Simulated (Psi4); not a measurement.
# B2PLYP/cc-pVDZ (density fitting for correlation) run of C3H8S2 (methyl ethyl disulfide)

Aim: the vertical singlet–triplet gap of C3H8S2 (methyl ethyl disulfide) at B2PLYP/cc-pVDZ (density fitting for correlation), from 2 runs. 

The calculation is run with Psi4 1.11.

1 further run of the same task is left out (set aside as unsound or not needed).

## Step 1: The structure to begin with

C3H8S2: 13 atoms, total charge 0, spin state singlet. SMILES: `CCSSC`. Geometry: relaxed at PBE0-D4/def2-TZVP. This is one conformer, not always the lowest.

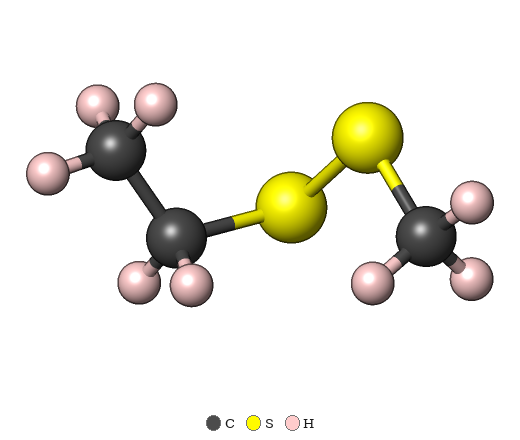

The structure, seen from a chosen angle (carbon dark grey, sulfur yellow, hydrogen pink).

## Step 2: A single-point energy at B2PLYP/cc-pVDZ (density fitting for correlation)

Contents of c3h8s2.xyz:

```xyz
13
C3H8S2
C     -0.754600    -1.111400     1.596000
C      0.476600    -1.029400     0.722400
S      0.129800    -1.112800    -1.058200
S     -0.933400     0.575000    -1.424800
C      0.348000     1.811000    -1.723300
H     -1.434300    -0.285200     1.378000
H     -1.291200    -2.047100     1.428500
H     -0.479000    -1.054000     2.652700
H      1.143700    -1.881700     0.888600
H      1.055200    -0.124700     0.922000
H     -0.173100     2.734700    -1.985900
H      0.986200     1.506900    -2.551900
H      0.946500     1.983900    -0.829200
```

Contents of calc.py:

```python
import psi4

psi4.set_memory('1600 MB')
psi4.set_num_threads(1)
psi4.core.set_output_file('psi4.out', False)

with open('c3h8s2.xyz') as f:
    atoms = ''.join(f.readlines()[2:])
m = psi4.geometry('0 1\n' + atoms + 'symmetry c1')

psi4.set_options({
    'basis': 'cc-pVDZ',
    'reference': 'rks',
    'puream': True,
    'e_convergence': 1e-09,
    'd_convergence': 1e-08,
    'scf_type': 'pk',
    'dft_radial_points': 99,
    'dft_spherical_points': 590,
    'num_frozen_docc': 13,
})

energy_value, wavefunction = psi4.energy("b2plyp", return_wfn=True)
print('E =', round(energy_value, 9))
```

Started as:

```bash
$ python calc.py
```

psi4.out:

```text
[...]
  Running in c1 symmetry.
[...]
  Nuclear repulsion =  299.650437936266201
[...]
  Multiplicity = 1
[...]
  Nalpha       = 29
  Nbeta        = 29
[...]
    Number of basis functions: 118
[...]
   @RKS iter   1:  -914.65841724879283   -2.98645e-01   5.14701e-03 ADIIS/DIIS
[...]
   @RKS iter  12:  -914.86370658359294   -5.79803e-12   3.51655e-09 DIIS
[...]
    Orbital Energies [Eh]
    ---------------------
    Doubly Occupied:
       1A    -90.174582     2A    -90.171704     3A    -10.655211
       4A    -10.651635     5A    -10.620147     6A     -8.371365
       7A     -8.368698     8A     -6.218531     9A     -6.215877
      10A     -6.214910    11A     -6.212114    12A     -6.209974
      13A     -6.207346    14A     -0.943156    15A     -0.886134
      16A     -0.807680    17A     -0.732036    18A     -0.653082
      19A     -0.537284    20A     -0.512425    21A     -0.497244
      22A     -0.489802    23A     -0.466636    24A     -0.434074
      25A     -0.425639    26A     -0.395102    27A     -0.364078
      28A     -0.286142    29A     -0.278820
[...]
  @RKS Final Energy:  -914.86370658359294
   => Energetics <=
    Nuclear Repulsion Energy =            299.6504379362662007
    One-Electron Energy =               -1854.9007842127614367
    Two-Electron Energy =                 674.1349331706699104
    DFT Exchange-Correlation Energy =     -33.7482934777675538
    Empirical Dispersion Energy =           0.0000000000000000
    VV10 Nonlocal Energy =                  0.0000000000000000
    Total Energy =                       -914.8637065835929434
[...]
 Multipole Moments:
 ------------------------------------------------------------------------------------
     Multipole            Electronic (a.u.)      Nuclear  (a.u.)        Total (a.u.)
 ------------------------------------------------------------------------------------
 L = 1.  Multiply by 2.5417464519 to convert [e a0] to [Debye]
 Dipole X            :         -1.8840219            2.3703750            0.4863531
 Dipole Y            :         -1.7661553            2.1869401            0.4207848
 Dipole Z            :         -6.1285296            6.6360677            0.5075381
 Magnitude           :                                                    0.8192644
[...]
```

On the terminal:

```text
E = -915.096633375
```

Wall time 38 s (1 thread of Intel Xeon 6975P-C (Granite Rapids), shared host); peak memory 0.85 GiB.

## Step 3: The triplet

Contents of run_ase.py:

```python
import numpy as np
from ase.calculators.psi4 import Psi4
from ase import Atoms

atoms = Atoms(['C', 'C', 'S', 'S', 'C', 'H', 'H', 'H', 'H', 'H', 'H', 'H', 'H'], positions=[
    [-0.754600, -1.111400, 1.596000],
    [0.476600, -1.029400, 0.722400],
    [0.129800, -1.112800, -1.058200],
    [-0.933400, 0.575000, -1.424800],
    [0.348000, 1.811000, -1.723300],
    [-1.434300, -0.285200, 1.378000],
    [-1.291200, -2.047100, 1.428500],
    [-0.479000, -1.054000, 2.652700],
    [1.143700, -1.881700, 0.888600],
    [1.055200, -0.124700, 0.922000],
    [-0.173100, 2.734700, -1.985900],
    [0.986200, 1.506900, -2.551900],
    [0.946500, 1.983900, -0.829200],
])
calc = Psi4(atoms=atoms, method='b2plyp', basis='cc-pVDZ', memory='1600MB', num_threads=1, charge=0, multiplicity=3, label='psi4-calc', reference='uks')
calc.psi4.set_options({'puream': True, 'e_convergence': 1e-09, 'd_convergence': 1e-08, 'scf_type': 'pk', 'dft_radial_points': 99, 'dft_spherical_points': 590, 'num_frozen_docc': 13, 'maxiter': 200})
atoms.calc = calc

print(f'energy: {atoms.get_potential_energy():.6f} eV')
```

Started as:

```bash
$ python run_ase.py
```

psi4-calc.dat:

```text
[...]
  Running in c1 symmetry.
[...]
  Nuclear repulsion =  299.650437936266201
[...]
  Multiplicity = 3
[...]
  Nalpha       = 30
  Nbeta        = 28
[...]
    Number of basis functions: 118
[...]
   @UKS iter   1:  -914.48667894931566   -1.26907e-01   5.09963e-03 ADIIS/DIIS
[...]
   @UKS iter  25:  -914.69481069855192    1.51203e-11   5.99185e-09 DIIS
[...]
   @S^2 Observed:                2.014304671E+00
[...]
    Orbital Energies [Eh]
    ---------------------
    Alpha Occupied:
       1A    -90.183654     2A    -90.142846     3A    -10.659921
       4A    -10.656862     5A    -10.625659     6A     -8.383002
       7A     -8.344727     8A     -6.232548     9A     -6.227276
      10A     -6.222740    11A     -6.193409    12A     -6.188401
      13A     -6.184413    14A     -0.957205    15A     -0.896978
      16A     -0.815704    17A     -0.744264    18A     -0.669881
      19A     -0.541790    20A     -0.524812    21A     -0.506882
      22A     -0.497029    23A     -0.476631    24A     -0.442393
      25A     -0.431212    26A     -0.407398    27A     -0.381091
      28A     -0.323247    29A     -0.293673    30A     -0.111467
    Alpha Virtual:
[...]
  @UKS Final Energy:  -914.69481069855192
   => Energetics <=
    Nuclear Repulsion Energy =            299.6504379362662007
    One-Electron Energy =               -1854.8933862632479759
    Two-Electron Energy =                 674.3050393111459471
    DFT Exchange-Correlation Energy =     -33.7569016827160127
    Empirical Dispersion Energy =           0.0000000000000000
    VV10 Nonlocal Energy =                  0.0000000000000000
    Total Energy =                       -914.6948106985519189
[...]
 Multipole Moments:
 ------------------------------------------------------------------------------------
     Multipole            Electronic (a.u.)      Nuclear  (a.u.)        Total (a.u.)
 ------------------------------------------------------------------------------------
 L = 1.  Multiply by 2.5417464519 to convert [e a0] to [Debye]
 Dipole X            :         -1.9100287            2.3703750            0.4603463
 Dipole Y            :         -1.5004355            2.1869401            0.6865045
 Dipole Z            :         -6.0972774            6.6360677            0.5387903
 Magnitude           :                                                    0.9866621
[...]
```

On the terminal:

```text
energy: -24896.481376 eV
```

Wall time 89 s (1 thread of Intel Xeon 6975P-C (Granite Rapids), shared host); peak memory 0.89 GiB.

## Step 4: Outcome

Level: B2PLYP/cc-pVDZ (density fitting for correlation), 13 core orbitals frozen.

| quantity | value |
| --- | --- |
| singlet: total energy | -915.09663 Eh |
| singlet: HOMO energy (SCF part's orbitals) | -7.59 eV |
| singlet: LUMO energy (SCF part's orbitals) | 1.69 eV |
| singlet: HOMO–LUMO gap (SCF part's orbitals) | 9.28 eV |
| triplet: total energy | -914.92882 Eh |
| triplet: HOMO energy (SCF part's orbitals) (highest over α and β) | -3.03 eV |
| triplet: LUMO energy (SCF part's orbitals) (lowest over α and β) | -2.89 eV |
| triplet: ⟨S²⟩ | 2.014 |
| vertical energy of the triplet above the singlet | 4.566 eV |

What this shows: At this shape the triplet lies 4.57 eV (105 kcal/mol) above the singlet.
